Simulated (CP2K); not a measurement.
# Thietane: bond lengths and angles

Thietane (C₃H₆S), its geometry optimised with PBE in CP2K. Hydrogen atoms carry no label.

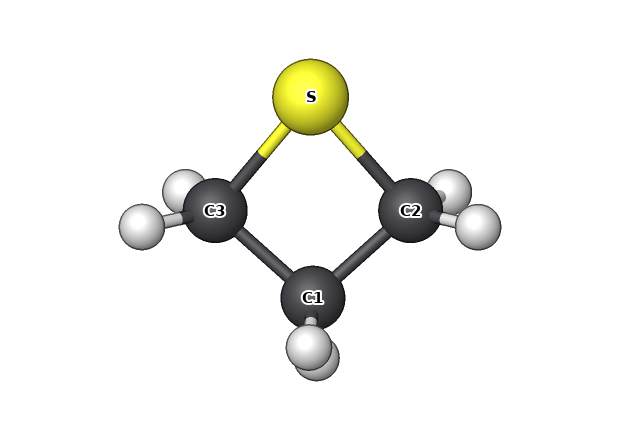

The atoms other than hydrogen don't lie in one plane. Among the bonds without hydrogen the shortest is a C–C bond with 1.545 Å, the longest an S–C bond with 1.849 Å.

| bond | length (Å) |
| --- | --- |
| C1–C2 | 1.545 |
| C1–C3 | 1.545 |
| C2–S | 1.849 |
| S–C3 | 1.849 |

```
   angle  degrees
C2–C1–C3     96.4
 C1–C2–S     91.0
 C2–S–C3     77.0
 C1–C3–S     91.0
```

Run time: 2.7 min on 2 threads of Arm Neoverse V2, shared host (CP2K, relaxation, PBE, C3H6S, 10 atoms, basis TZV2P-MOLOPT).
